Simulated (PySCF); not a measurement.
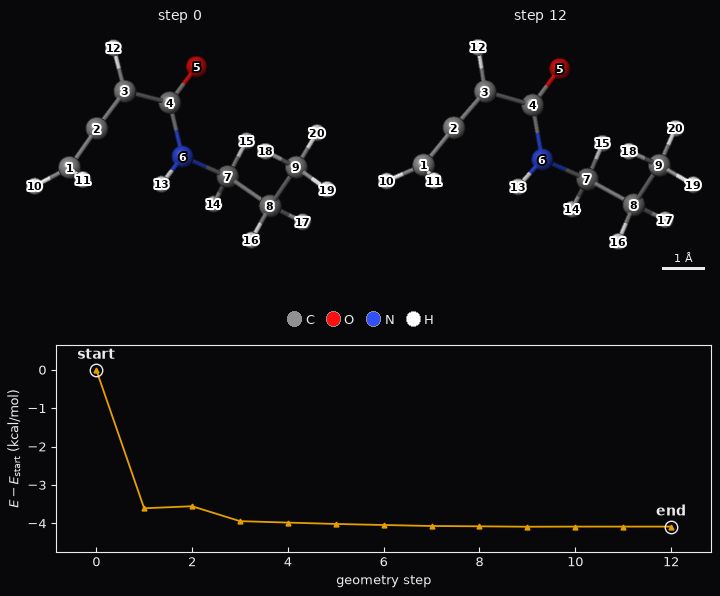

First and last geometry of a relaxation of C7H11NO, with the history of the run. A ball-and-stick model, seen at a tilt.

The start comes from GFN2-xTB. Its atoms were then displaced at random by about 0.01 Å.

Computed with PBE0-D3(BJ)/def2-SVP geometry optimisation, gas phase (PySCF). 

Read the history and describe the run.

Answer. It converged. The atom that moves furthest after the best rigid fit is H10 (0.25 Å). Largest moves by element: H 0.25 Å, C 0.16 Å, O 0.15 Å, N 0.08 Å. Some distances before and after: C3–C4 1.447 → 1.499 Å, C1–H10 1.050 → 1.096 Å, C8–H16 1.073 → 1.105 Å, N6–H13 0.996 → 1.013 Å. Among the angles between lasting bonds that change: O5–C4–N6 120.9° → 123.9°, C3–C4–O5 123.3° → 120.4°, C2–C1–H11 118.7° → 121.2°. Over 12 geometry steps the energy falls by 4.08 kcal/mol. Cost: 6 min on 1 thread of Arm Neoverse N1 (shared host).
